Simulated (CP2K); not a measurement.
# triplet C3HN at 3 levels

Aim: a comparison of 3 runs (UHF/3-21G, AM1, DFTB2) of triplet C3HN. 

The results are computed with CP2K 2026.2.

7 further runs of the same task are left out: 3 that didn't finish, 4 set aside as unsound or not needed.

### 1 The molecule

C3HN has 5 atoms, charge 0, and is taken as a triplet. As SMILES of the parent species, `C#CC#N`. The shape is that of a PBE0-D4/def2-TZVP optimisation. That shape belongs to the parent species and isn't relaxed for this state.

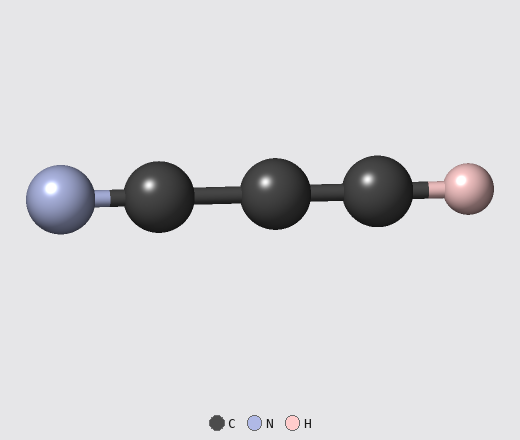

The structure, seen from a chosen angle (carbon dark grey, nitrogen light blue, hydrogen pink).

### 2 A single-point energy at UHF/3-21G (run 1)

The input, run.inp:

```
&GLOBAL
  PROJECT_NAME run
  RUN_TYPE ENERGY
  PRINT_LEVEL MEDIUM
&END GLOBAL

&FORCE_EVAL
  METHOD QS
  &DFT
    BASIS_SET_FILE_NAME ./3_21g.basis
    POTENTIAL_FILE_NAME POTENTIAL
    MULTIPLICITY 3
    LSD T
    &QS
      METHOD GAPW
      EPS_DEFAULT 1.0E-10
    &END QS
    &MGRID
      CUTOFF 280
      REL_CUTOFF 50
      NGRIDS 4
    &END MGRID
    &POISSON
      PERIODIC NONE
      POISSON_SOLVER WAVELET
    &END POISSON
    &SCF
      SCF_GUESS ATOMIC
      EPS_SCF 1.0E-06
      MAX_SCF 50
      &OT
        MINIMIZER DIIS
        PRECONDITIONER FULL_ALL
      &END OT
      &OUTER_SCF
        EPS_SCF 1.0E-06
        MAX_SCF 10
      &END OUTER_SCF
    &END SCF
    &XC
      &XC_FUNCTIONAL NONE
      &END XC_FUNCTIONAL
      &HF
        FRACTION 1
        &SCREENING
          EPS_SCHWARZ 1.0E-10
        &END SCREENING
        &MEMORY
          MAX_MEMORY 1050
        &END MEMORY
      &END HF
    &END XC
    &PRINT
      &MOMENTS
        PERIODIC F
        REFERENCE COM
        MAX_MOMENT 1
      &END MOMENTS
      &MO_CUBES
        NLUMO 5
        NHOMO -1
        WRITE_CUBE F
      &END MO_CUBES
      &LOWDIN ON
      &END LOWDIN
      &HIRSHFELD OFF
      &END HIRSHFELD
    &END PRINT
  &END DFT
  &SUBSYS
    &CELL
      ABC 14.7 14.7 14.7
      PERIODIC NONE
    &END CELL
    &COORD
      C     -0.137800     1.253000     0.148800
      C     -0.000300     0.068900     0.002100
      C      0.157500    -1.280600    -0.165000
      N      0.291100    -2.418400    -0.305600
      H     -0.260600     2.303500     0.278300
    &END COORD
    &TOPOLOGY
      &CENTER_COORDINATES
      &END CENTER_COORDINATES
    &END TOPOLOGY
    &KIND C
      BASIS_SET 3-21G
      POTENTIAL ALL
      LEBEDEV_GRID 194
      RADIAL_GRID 100
    &END KIND
    &KIND N
      BASIS_SET 3-21G
      POTENTIAL ALL
      LEBEDEV_GRID 194
      RADIAL_GRID 100
    &END KIND
    &KIND H
      BASIS_SET 3-21G
      POTENTIAL ALL
      LEBEDEV_GRID 194
      RADIAL_GRID 100
    &END KIND
  &END SUBSYS
&END FORCE_EVAL
```

On the command line:

```sh
$ OMP_NUM_THREADS=1 cp2k.psmp run.inp > run.out
```

The log of the run:

```text
CP2K| version string:                                       CP2K version 2026.2
[...]
 GLOBAL| Method name                                                        CP2K
[...]
 GLOBAL| Run type                                                         ENERGY
[...]
 DFT| Spin unrestricted (spin-polarized) Kohn-Sham calculation               UKS
 DFT| Multiplicity                                                             3
[...]
 DFT| Charge                                                                   0
[...]
 QS| Method:                                                                GAPW
[...]
 QS| Density cutoff [a.u.]:                                                140.0
[...]
 QS| Relative density cutoff [a.u.]:                                        25.0
[...]
                             - Atoms:                                          5
[...]
                             - Spherical basis functions:                     38
[...]
 Number of electrons:                                                         14
[...]
     1 OT DIIS     0.15E+00    2.7     0.18043830      -159.9262729089 -1.60E+02
[...]
     6 OT DIIS     0.15E+00    2.1     0.00000076      -167.4604690162 -8.74E-08
  *** SCF run converged in     6 steps ***
[...]
  Overlap energy of the core charge distribution:               0.00009912020128
  Self energy of the core charge distribution:               -136.54829055920760
  Core Hamiltonian energy:                                    -28.32780717831956
  Hartree energy:                                              52.55495469488251
  Exchange-correlation energy:                                  0.00000000000000
  Hartree-Fock Exchange energy:                               -22.37886936027457
[...]
                     Mulliken Population Analysis
 #  Atom  Element  Kind  Atomic population (alpha,beta) Net charge  Spin moment
       1     C        1         3.597927     2.589330    -0.187257     1.008598
       2     C        1         3.446110     2.521007     0.032883     0.925103
       3     C        1         2.417360     3.322129     0.260511    -0.904769
       4     N        2         4.274360     3.221128    -0.495488     1.053232
       5     H        3         0.264243     0.346406     0.389351    -0.082163
 # Total charge and spin       14.000000    12.000000    -0.000000     2.000000
[...]
  Dipole moment [Debye]
    X= -0.4842295E+00 Y=  0.4136579E+01 Z=  0.5108342E+00  Total=      4.1960361
[...]
 HOMO - LUMO gap [eV] :   10.419503
 ENERGY| Total FORCE_EVAL ( QS ) energy [hartree]           -167.460469016205536
[...]
```

It took 3.7 min on 1 thread of Arm Neoverse V1, shared host; peak memory 1.2 GiB.

### 3 The energy at AM1 (run 2)

The input, gas.inp:

```
&global
 project_name gas
 run_type ENERGY
 print_level MEDIUM
&end
&force_eval
 method Quickstep
 &dft
  charge 0
  multiplicity 3
  spin_polarized T
  &qs
   method AM1
   eps_default 1.0E-10
   &se
    &coulomb
     cutoff [angstrom] 50
     rc_range [angstrom] 0
    &end
    &exchange
     cutoff [angstrom] 50
     rc_range [angstrom] 0
    &end
   &end
  &end
  &poisson
   periodic NONE
   poisson_solver ANALYTIC
  &end
  &scf
   scf_guess ATOMIC
   eps_scf 1.0E-07
   max_scf 50
   &ot ON
    minimizer DIIS
    preconditioner FULL_ALL
   &end
   &outer_scf
    eps_scf 1.0E-07
    max_scf 10
   &end
  &end
  &print
   &moments
    periodic F
    reference COM
    max_moment 1
   &end
   &mo_cubes
    nlumo 3
    nhomo -1
    write_cube F
   &end
   &hirshfeld OFF
   &end
  &end
 &end
 # structure
 &subsys
  &cell
   abc [angstrom] 12.6 16.7 12.6
   periodic NONE
  &end
  &coord
   C     -0.137800     1.253000     0.148800
   C     -0.000300     0.068900     0.002100
   C      0.157500    -1.280600    -0.165000
   N      0.291100    -2.418400    -0.305600
   H     -0.260600     2.303500     0.278300
  &end
  &topology
   &center_coordinates
   &end
  &end
 &end
&end
```

On the command line:

```sh
$ OMP_NUM_THREADS=1 cp2k.psmp -i gas.inp -o gas.out
```

The log of the run:

```text
CP2K| version string:                                       CP2K version 2026.2
[...]
 GLOBAL| Method name                                                        CP2K
[...]
 GLOBAL| Run type                                                         ENERGY
[...]
                             - Atoms:                                          5
[...]
                             - Spherical basis functions:                     17
[...]
 Number of electrons:                                                         10
[...]
     1 OT DIIS     0.15E+00    0.0     0.26272217       -18.0435125955 -1.80E+01
[...]
    15 OT DIIS     0.15E+00    0.0     0.00000007       -21.9859685958 -1.23E-11
  *** SCF run converged in    15 steps ***
  Core-core repulsion energy [eV]:                            831.35312602707268
  Core Hamiltonian energy [eV]:                              -939.24996723588470
  Two-electron integral energy [eV]:                         -980.74357942168206
  Electronic energy [eV]:                                   -1429.62175694672578
  Total energy [eV]:                                         -598.26863091965299
  Atomic reference energy [eV]:                               605.64252532990110
  Heat of formation [kcal/mol]:                               170.04605822761692
[...]
 SE_DIPOLE| Moment [Debye]          0.32889559      -2.81217912      -0.34649818
 SE_DIPOLE| Derivative [a.u.]       0.00000000       0.00000000       0.00000000
 *** WARNING in qs_scf_post_se.F:140 :: Printing of MO cube files not ***
 *** implemented for Semi-Empirical method.                           ***
 ENERGY| Total FORCE_EVAL ( QS ) energy [hartree]            -21.985968595842159
[...]
```

Run time: 1.2 s. Hardware: 1 thread of Arm Neoverse V1, shared host.

### 4 A single-point energy at DFTB2 (run 3)

The input, molecule.pdb:

```
HETATM    1 C    MOL A   1      -0.138   1.253   0.149  1.00  0.00           C
HETATM    2 C    MOL A   1       0.000   0.069   0.002  1.00  0.00           C
HETATM    3 C    MOL A   1       0.158  -1.281  -0.165  1.00  0.00           C
HETATM    4 N    MOL A   1       0.291  -2.418  -0.306  1.00  0.00           N
HETATM    5 H    MOL A   1      -0.261   2.304   0.278  1.00  0.00           H
END
```

The input, qs.inp:

```
&GLOBAL
   PROJECT qs
   RUN_TYPE ENERGY
   PRINT_LEVEL MEDIUM
&END GLOBAL
&FORCE_EVAL
   METHOD QUICKSTEP
   &DFT
      MULTIPLICITY 3
      UNRESTRICTED_KOHN_SHAM T
      &QS
         METHOD DFTB
         EPS_DEFAULT 1.0E-10
         &DFTB
            SELF_CONSISTENT T
            &PARAMETER
               PARAM_FILE_PATH DFTB/scc
               PARAM_FILE_NAME scc_parameter
               UFF_FORCE_FIELD uff_table
            &END PARAMETER
         &END DFTB
      &END QS
      &POISSON
         PERIODIC NONE
         POISSON_SOLVER ANALYTIC
      &END POISSON
      &SCF
         SCF_GUESS ATOMIC
         EPS_SCF 1.0E-06
         MAX_SCF 40
         &OT
            MINIMIZER CG
            PRECONDITIONER FULL_SINGLE_INVERSE
         &END OT
         &OUTER_SCF
            EPS_SCF 1.0E-06
            MAX_SCF 10
         &END OUTER_SCF
      &END SCF
      &PRINT
         &MOMENTS
            PERIODIC F
            REFERENCE COM
            MAX_MOMENT 1
         &END MOMENTS
         &MO_CUBES
            NLUMO 3
            NHOMO -1
            WRITE_CUBE F
         &END MO_CUBES
         &HIRSHFELD OFF
         &END HIRSHFELD
      &END PRINT
   &END DFT
   &SUBSYS
      &CELL
         ABC 8.6 12.7 8.6
         PERIODIC NONE
      &END CELL
      &TOPOLOGY
         COORD_FILE_NAME molecule.pdb
         COORD_FILE_FORMAT PDB
         CONN_FILE_FORMAT OFF
         &CENTER_COORDINATES
         &END CENTER_COORDINATES
      &END TOPOLOGY
   &END SUBSYS
&END FORCE_EVAL
```

On the command line:

```sh
$ OMP_NUM_THREADS=1 cp2k.psmp qs.inp > qs.out
```

The log of the run:

```text
CP2K| version string:                                       CP2K version 2026.2
[...]
 GLOBAL| Method name                                                        CP2K
[...]
 GLOBAL| Run type                                                         ENERGY
[...]
                             - Atoms:                                          5
[...]
                             - Spherical basis functions:                     17
[...]
 Number of electrons:                                                         10
[...]
     1 OT CG       0.80E-01    0.0     0.17543573        -5.1982157358 -5.20E+00
[...]
    31 OT CG       0.23E+00    0.0     0.00000077        -7.5822668505 -4.18E-11
  *** SCF run converged in    31 steps ***
[...]
 TB_DIPOLE| Moment [Debye]         -0.29188816       2.49497156       0.30812574
 TB_DIPOLE| Derivative [a.u.]       0.00000000       0.00000000       0.00000000
 *** WARNING in qs_scf_post_tb.F:608 :: Printing of MO cube files not ***
 *** implemented for TB methods.                                      ***
 ENERGY| Total FORCE_EVAL ( QS ) energy [hartree]             -7.582266850500046
[...]
```

Run time: 0.95 s. Hardware: 1 thread of Arm Neoverse V1, shared host.

### 5 The series

| run | level | scheme | SCF convergence threshold | energy (Eh) | dipole moment (D) | wall time |
| --- | --- | --- | --- | --- | --- | --- |
| 1 | UHF/3-21G | GAPW | 1e-06 | -167.460469 | 4.20 | 3.7 min |
| 2 | AM1 | – | 1e-07 | -21.985969 | 2.85 | 1.2 s |
| 3 | DFTB2 | – | 1e-06 | -7.582267 | 2.53 | 0.95 s |

### 6 Summary of results

| quantity | value |
| --- | --- |
| run 3: total energy | -7.58227 Eh |
| run 3: dipole moment (from atomic charges alone) | 2.53 D |

The dipole moment (its size) runs from 2.53 D (DFTB2) to 4.20 D (UHF/3-21G). The two ends differ in method and basis and Hamiltonian. Some of these are taken from atomic charges alone. Spin contamination of the reference: run 1 ⟨S²⟩ = 2.19. Force-field and semi-empirical energies have zeros of their own, so their totals don't compare. All runs together took 3.8 min, the longest 3.7 min.
